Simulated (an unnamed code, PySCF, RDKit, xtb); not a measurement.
# BSiNH3BrCl+: a search for the lowest isomer, part 3 of 3

Only the formula BSiNH3BrCl+ is given (charge +1). Aim: find the structure of lowest free energy at 298.15 K, then its properties.

xtb, the unnamed code and PySCF; isolated molecules. Earlier steps stand in the parts before.

## (14) Density, orbitals and dipole (PBE0/def2-TZVPD)

Input file input.yaml:

```yaml
crystal:
  periodic: [false, false, false]
  atoms:
    - {symbol: B, position_ang: [-0.273144, 2.933570, -0.590851]}
    - {symbol: Br, position_ang: [-1.347335, -1.517855, -1.577806]}
    - {symbol: Cl, position_ang: [-0.146872, 4.396300, -1.485720]}
    - {symbol: "N", position_ang: [-0.649968, 1.704093, -1.295364]}
    - {symbol: Si, position_ang: [-0.798870, 0.233993, -0.512733]}
    - {symbol: H, position_ang: [-0.066119, 2.872080, 0.589360]}
    - {symbol: H, position_ang: [-0.823177, 1.774935, -2.304213]}
    - {symbol: H, position_ang: [-0.539815, 0.186382, 0.933510]}
basis:
  gaussian:
    orbitals: def2-TZVPD
total_charge: 1
hamiltonian:
  xc: {name: PBE0}
output: {forces: true, orbitals: {seedname: orbitals}}
```

Run with:

```console
dft run input.yaml --threads 2 --pin off --max-ram 4350MiB --events-out events.jsonl --progress --plain --runs-dir runs
```

What it wrote, cut to the lines that bear on the results:

```text
Warning: RAYON_NUM_THREADS=2 ignored (pool sized by the plan → 2); use --threads N
Functional definition: PBE0
  name "PBE0"
[...]
1573 factors; their error is unknown
[...]
mean field -92640.83271679 eV, -3404.4878081302 hartree, gradient 4.7e-5 eV, S^2 0.000000; 0 other end points of the search recorded, 0 dependent functions left out
[...]
reference -92640.83276434 eV, -3404.4878098775 hartree; 40, 40 occupied and 207, 207 virtual orbitals, 1573 factors
[...]
Atom 3 at    -0.649968     1.704093    -1.295364 Å, force    -0.030776    -0.220000     0.071965 eV/Å
Atom 4 at    -0.798870     0.233993    -0.512733 Å, force    -0.001436     0.327952    -0.361420 eV/Å
Atom 5 at    -0.066119     2.872080     0.589360 Å, force    -0.044412     0.016891    -0.256637 eV/Å
Atom 6 at    -0.823177     1.774935    -2.304213 Å, force     0.058078    -0.054117     0.371224 eV/Å
Atom 7 at    -0.539815     0.186382     0.933510 Å, force    -0.010416     0.017359    -0.074874 eV/Å
Dipole moment:     0.012973    -0.254942     0.344216 e Å
```

Wall time 6.6 s (2 threads of Intel Xeon 6975P-C (Granite Rapids), shared host); peak memory 0.87 GiB.

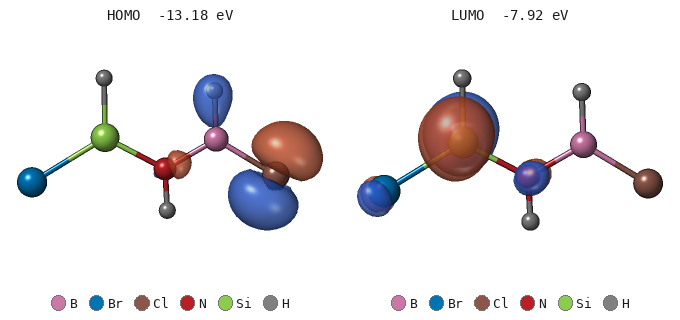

Frontier orbitals of this run, surfaces at ±0.2 Å^-3/2.

## (15) Frequencies after a tight-binding relaxation (GFN2-xTB)

Input file start.xyz:

```xyz
8
c492a
B     -0.273144     2.933570    -0.590851
Br    -1.347335    -1.517855    -1.577806
Cl    -0.146872     4.396300    -1.485720
N     -0.649968     1.704093    -1.295364
Si    -0.798870     0.233993    -0.512733
H     -0.066119     2.872080     0.589360
H     -0.823177     1.774935    -2.304213
H     -0.539815     0.186382     0.933510
```

Run with:

```console
xtb start.xyz --gfn 2 --ohess tight --chrg 1
```

What it wrote, cut to the lines that bear on the results:

```text
[...]
         ::                     SUMMARY                     ::
         :::::::::::::::::::::::::::::::::::::::::::::::::::::
         :: total energy             -15.722441063722 Eh    ::
         :: gradient norm              0.000759843814 Eh/a0 ::
         :: HOMO-LUMO gap              2.225136916766 eV    ::
         ::.................................................::
         :: SCC energy               -15.819329118254 Eh    ::
         :: -> isotropic ES            0.142279876567 Eh    ::
         :: -> anisotropic ES         -0.005333668601 Eh    ::
         :: -> anisotropic XC         -0.011868178975 Eh    ::
         :: -> dispersion             -0.005661999628 Eh    ::
         :: repulsion energy           0.096888054532 Eh    ::
         :: add. restraining           0.000000000000 Eh    ::
         :: total charge               1.000000000000 e     ::
         :::::::::::::::::::::::::::::::::::::::::::::::::::::
[...]
          | TOTAL ENERGY              -15.722441063774 Eh   |
          | TOTAL ENTHALPY            -15.675428602536 Eh   |
          | TOTAL FREE ENERGY         -15.717475176784 Eh   |
          | GRADIENT NORM               0.000758848196 Eh/α |
[...]
```

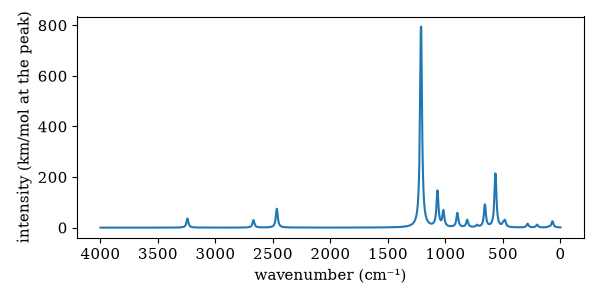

Harmonic infrared spectrum, unscaled, lines broadened by 10 cm⁻¹.

## (16) Electronic excitations (TD-PBE0/def2-SVPD)

An in-house driver calls PySCF's response routines at TD-PBE0/def2-SVPD; it has no typed input.

What it wrote:

```text
coarse grid: 37776 points
cycle   1  E = -3403.7763545923  dE = -2.393e-01  |g| = 4.239e-01  |ddm| = 4.470e+00
cycle   2  E = -3403.7456215375  dE =  3.073e-02  |g| = 5.528e-01  |ddm| = 2.044e+00
cycle   3  E = -3403.8356839992  dE = -9.006e-02  |g| = 8.179e-02  |ddm| = 1.184e+00
cycle   4  E = -3403.8368621948  dE = -1.178e-03  |g| = 2.638e-02  |ddm| = 1.244e-01
cycle   5  E = -3403.8369832414  dE = -1.210e-04  |g| = 1.276e-02  |ddm| = 4.090e-02
cycle   6  E = -3403.8370221875  dE = -3.895e-05  |g| = 2.592e-03  |ddm| = 1.916e-02
cycle   7  E = -3403.8370238825  dE = -1.695e-06  |g| = 4.738e-04  |ddm| = 4.294e-03
final grid: 75064 points
cycle   8  E = -3403.8369913388  dE = -1.470e-09  |g| = 5.298e-04  |ddm| = 2.350e-03
cycle   9  E = -3403.8369913052  dE =  3.363e-08  |g| = 6.458e-04  |ddm| = 2.022e-03
cycle  10  E = -3403.8369914119  dE = -1.068e-07  |g| = 4.427e-05  |ddm| = 1.094e-03
cycle  11  E = -3403.8369914125  dE = -5.612e-10  |g| = 7.483e-06  |ddm| = 7.398e-05
converged SCF energy = -3403.8369914125

Static polarisability (au): isotropic 77.167, principal 51.675 66.672 113.155

Singlet excitations
state   eV       nm        f      main configurations
  1   4.2298    293.1   0.00010   H->L 0.98
  2   5.0429    245.9   0.16392   H-1->L 0.98
  3   5.1926    238.8   0.00013   H-2->L 0.99
  4   5.9477    208.5   0.02193   H-3->L 0.58, H->L+1 0.38
  5   6.0024    206.6   0.07570   H->L+1 0.60, H-3->L 0.38
  6   6.2928    197.0   0.00068   H-4->L 0.60, H->L+2 0.39
  7   6.3286    195.9   0.00040   H->L+2 0.53, H-4->L 0.38
  8   6.3507    195.2   0.00026   H-1->L+1 0.80, H-3->L+1 0.11

Triplet excitations (Tamm-Dancoff, eV): 4.1523 4.3562 5.0049
```

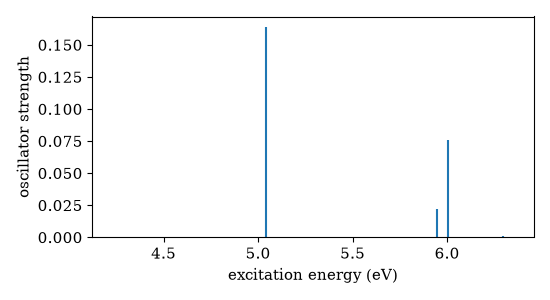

Vertical excitations as sticks.

The roots found:

| excited state | energy (eV) | strength |
| --- | --- | --- |
| 1 | 4.230 | 0.0001 |
| 2 | 5.043 | 0.1639 |
| 3 | 5.193 | 0.0001 |
| 4 | 5.948 | 0.0219 |
| 5 | 6.002 | 0.0757 |
| 6 | 6.293 | 0.0007 |
| 7 | 6.329 | 0.0004 |
| 8 | 6.351 | 0.0003 |

## (17) NMR shieldings (GIAO PBE0/pcSseg-1)

An in-house driver calls PySCF's response routines at GIAO PBE0/pcSseg-1; it has no typed input.

What it wrote:

```text
coarse grid: 37776 points
cycle   1  E = -3404.0404381868  dE = -3.460e-01  |g| = 8.085e-01  |ddm| = 2.766e+00
cycle   2  E = -3404.0150209004  dE =  2.542e-02  |g| = 6.605e-01  |ddm| = 1.155e+00
cycle   3  E = -3404.0977763330  dE = -8.276e-02  |g| = 2.306e-01  |ddm| = 7.795e-01
cycle   4  E = -3404.1094947359  dE = -1.172e-02  |g| = 5.718e-02  |ddm| = 1.905e-01
cycle   5  E = -3404.1099445923  dE = -4.499e-04  |g| = 1.915e-02  |ddm| = 4.628e-02
cycle   6  E = -3404.1100251107  dE = -8.052e-05  |g| = 4.224e-03  |ddm| = 1.950e-02
cycle   7  E = -3404.1100292694  dE = -4.159e-06  |g| = 1.027e-03  |ddm| = 5.552e-03
final grid: 75064 points
cycle   8  E = -3404.1100227501  dE =  1.346e-07  |g| = 1.339e-03  |ddm| = 2.749e-03
cycle   9  E = -3404.1100223092  dE =  4.409e-07  |g| = 1.967e-03  |ddm| = 3.451e-03
cycle  10  E = -3404.1100231646  dE = -8.554e-07  |g| = 1.976e-04  |ddm| = 1.945e-03
cycle  11  E = -3404.1100231725  dE = -7.910e-09  |g| = 4.053e-05  |ddm| = 1.612e-04
cycle  12  E = -3404.1100231729  dE = -3.683e-10  |g| = 4.796e-06  |ddm| = 2.987e-05
converged SCF energy = -3404.1100231729

GIAO shielding tensors (ppm)
atom      isotropic    diamagn.    paramagn.     s11        s22        s33       span
  0 B       53.837     192.762    -138.925      6.661     50.201    104.649     97.989
  1 Br    2164.730    3123.661    -958.931   1605.809   2332.486   2555.894    950.085
  2 Cl     664.287    1145.028    -480.741    325.051    713.311    954.500    629.449
  3 N       84.447     324.826    -240.378    -36.546    106.309    183.579    220.125
  4 Si     200.853     880.548    -679.696    116.229    216.798    269.532    153.303
  5 H       25.310      26.880      -1.570     22.517     25.588     27.826      5.309
  6 H       23.965      27.724      -3.759     19.073     24.208     28.614      9.542
  7 H       23.907      27.403      -3.496     19.335     22.091     30.295     10.960
```

Isotropic shieldings, averaged over atoms that the bond graph makes equivalent (absolute, not shifts; non-relativistic, which misses 10 ppm and more beside bromine and heavier atoms):

```csv
atoms,shielding (ppm)
B1,53.8
Br2,2164.7
Cl3,664.3
N4,84.4
Si5,200.9
H6,25.31
H7,23.97
H8,23.91
```

## (18) One electron fewer at the same geometry (PBE0/def2-TZVPD)

Input file input.yaml:

```yaml
crystal:
  periodic: [false, false, false]
  atoms:
    - symbol: B
      position_ang: [-0.273144, 2.933570, -0.590851]
    - symbol: Br
      position_ang: [-1.347335, -1.517855, -1.577806]
    - symbol: Cl
      position_ang: [-0.146872, 4.396300, -1.485720]
    - symbol: N
      position_ang: [-0.649968, 1.704093, -1.295364]
    - symbol: Si
      position_ang: [-0.798870, 0.233993, -0.512733]
    - symbol: H
      position_ang: [-0.066119, 2.872080, 0.589360]
    - symbol: H
      position_ang: [-0.823177, 1.774935, -2.304213]
    - symbol: H
      position_ang: [-0.539815, 0.186382, 0.933510]
basis:
  gaussian:
    orbitals: def2-TZVPD
total_charge: 2
magnetization:
  spin_polarized: true
  initial_magnetization: 1
hamiltonian:
  xc: pbe0
```

Run with:

```console
dft run input.yaml --threads 2 --pin off --max-ram 4350MiB --events-out events.jsonl --progress --plain --runs-dir runs
```

What it wrote, cut to the lines that bear on the results:

```text
Warning: RAYON_NUM_THREADS=2 ignored (pool sized by the plan → 2); use --threads N
[... 2 set-up lines as earlier in the session ...]
[...]
1573 factors; their error is unknown
[...]
mean field -92625.38970116 eV, -3403.9202877737 hartree, gradient 1.3e-5 eV, S^2 0.754870; 6 other end points of the search recorded, 0 dependent functions left out
reference -92625.38973888 eV, -3403.9202891598 hartree; 40, 39 occupied and 207, 208 virtual orbitals, 1573 factors
Total energy: -92625.38973888 eV, -3403.9202891598 hartree
```

It took 37 s on 2 threads of Intel Xeon 6975P-C (Granite Rapids), shared host; peak memory 1.6 GiB.

Difference from the parent: 15.44 eV.

## (19) One electron more at the same geometry (PBE0/def2-TZVPD)

Input file input.yaml:

```yaml
crystal:
  periodic: [false, false, false]
  atoms:
    - {symbol: B, position_ang: [-0.273144, 2.933570, -0.590851]}
    - {symbol: Br, position_ang: [-1.347335, -1.517855, -1.577806]}
    - {symbol: Cl, position_ang: [-0.146872, 4.396300, -1.485720]}
    - {symbol: N, position_ang: [-0.649968, 1.704093, -1.295364]}
    - {symbol: Si, position_ang: [-0.798870, 0.233993, -0.512733]}
    - {symbol: H, position_ang: [-0.066119, 2.872080, 0.589360]}
    - {symbol: H, position_ang: [-0.823177, 1.774935, -2.304213]}
    - {symbol: H, position_ang: [-0.539815, 0.186382, 0.933510]}
basis:
  gaussian:
    orbitals: def2-TZVPD
total_charge: 0
magnetization:
  spin_polarized: true
  initial_magnetization: 1
hamiltonian:
  xc: pbe0
scf:
  lower_state_search: off
```

Run with:

```console
dft run input.yaml --threads 2 --pin off --max-ram 4350MiB --events-out events.jsonl --progress --plain --runs-dir runs
```

What it wrote, cut to the lines that bear on the results:

```text
Warning: RAYON_NUM_THREADS=2 ignored (pool sized by the plan → 2); use --threads N
[... 2 set-up lines as earlier in the session ...]
[...]
1573 factors; their error is unknown
[...]
mean field -92647.02379305 eV, -3404.7153259862 hartree, gradient 9.9e-6 eV, S^2 0.757031; 0 other end points of the search recorded, 0 dependent functions left out
reference -92647.02384576 eV, -3404.7153279236 hartree; 41, 40 occupied and 206, 207 virtual orbitals, 1573 factors
Total energy: -92647.02384576 eV, -3404.7153279236 hartree
Checks for a lower state left out: stability, starts, cluster_reference, orbital_swaps, neighbouring_geometries, increment
```

It took 7.2 s on 2 threads of Intel Xeon 6975P-C (Granite Rapids), shared host; peak memory 0.95 GiB.

Parent less the species with the added electron: 6.19 eV.

## (20) The triplet at the same geometry (PBE0/def2-TZVPD)

Input file input.yaml:

```yaml
crystal:
  periodic: [false, false, false]
  atoms:
    - symbol: B
      position_ang: [-0.273144, 2.933570, -0.590851]
    - symbol: Br
      position_ang: [-1.347335, -1.517855, -1.577806]
    - symbol: Cl
      position_ang: [-0.146872, 4.396300, -1.485720]
    - symbol: N
      position_ang: [-0.649968, 1.704093, -1.295364]
    - symbol: Si
      position_ang: [-0.798870, 0.233993, -0.512733]
    - symbol: H
      position_ang: [-0.066119, 2.872080, 0.589360]
    - symbol: H
      position_ang: [-0.823177, 1.774935, -2.304213]
    - symbol: H
      position_ang: [-0.539815, 0.186382, 0.933510]
basis:
  gaussian: {orbitals: def2-TZVPD}
total_charge: 1
hamiltonian: {xc: pbe0}
magnetization: {spin_polarized: true, initial_magnetization: 2}
```

Run with:

```console
dft run input.yaml --threads 2 --pin off --max-ram 4350MiB --events-out events.jsonl --progress --plain --runs-dir runs
```

What it wrote, cut to the lines that bear on the results:

```text
Warning: RAYON_NUM_THREADS=2 ignored (pool sized by the plan → 2); use --threads N
[... 2 set-up lines as earlier in the session ...]
[...]
1573 factors; their error is unknown
[...]
mean field -92636.27982310 eV, -3404.3204923733 hartree, gradient 9.8e-6 eV, S^2 2.015621; 8 other end points of the search recorded, 0 dependent functions left out
reference -92636.27987038 eV, -3404.3204941109 hartree; 41, 39 occupied and 206, 208 virtual orbitals, 1573 factors
Total energy: -92636.27987038 eV, -3404.3204941109 hartree
```

Run time: 68 s. Hardware: 2 threads of Intel Xeon 6975P-C (Granite Rapids), shared host; peak memory 1.7 GiB.

It lies 4.55 eV above the singlet.

## (21) What came out

What follows sums up all 3 parts.

| quantity | value |
| --- | --- |
| lowest structure found | ClB/[NH+]=[SiH]/Br, singlet, Cs |
| next finalist | ClB/[NH+]=[SiH]/Br, singlet, 0.5 kcal/mol higher in G |
| share at equilibrium, among the finalists | 58.0 % |
| funnel | 107 starts, 80 minima at GFN2-xTB, 18 screening runs, 3 rescued, 6 relaxed, 4 ranked |
| harmonic wavenumbers, lowest and highest (r2SCAN-D4/def2-SVP) | 87 and 3501 cm⁻¹ |
| rotational constants, same geometry | 0.4249, 0.01689, 0.01624 cm⁻¹ |
| HOMO energy (PBE0/def2-TZVPD) | -13.18 eV |
| LUMO energy (PBE0/def2-TZVPD) | -7.92 eV |
| HOMO–LUMO gap (PBE0/def2-TZVPD) | 5.26 eV |
| lowest excitation (TD-PBE0/def2-SVPD) | 4.23 eV (f = 0.000) |
| strongest of the states computed, same level | 5.04 eV (f = 0.164) |
| lowest triplet excitation, same level, Tamm-Dancoff | 4.15 eV |
| vertical ionisation energy | 15.44 eV |
| vertical recombination energy (electron added) | 6.19 eV |
| vertical triplet less singlet | +4.55 eV |

**Reading.** The lowest structure found is `ClB/[NH+]=[SiH]/Br`. The next finalist is drawn with the same bonds. At 0.5 kcal/mol the two aren't resolved. HF/STO-3G, r2SCAN-D4/def2-SVP, r2SCAN-D4/def2-SVP, relaxed, HF/def2-SVP and MP2/def2-SVP already put its bonding pattern lowest among the structures in one piece; GFN2-xTB favours the singlet Cl/[SiH]=[NH+]\BBr (c749b, not a finalist). 13 minima inside the window were never screened. Lowest found is not proven lowest: the search is finite, and each finalist counts with one conformer. Patterns outside the rules of the enumeration were met only by chance.
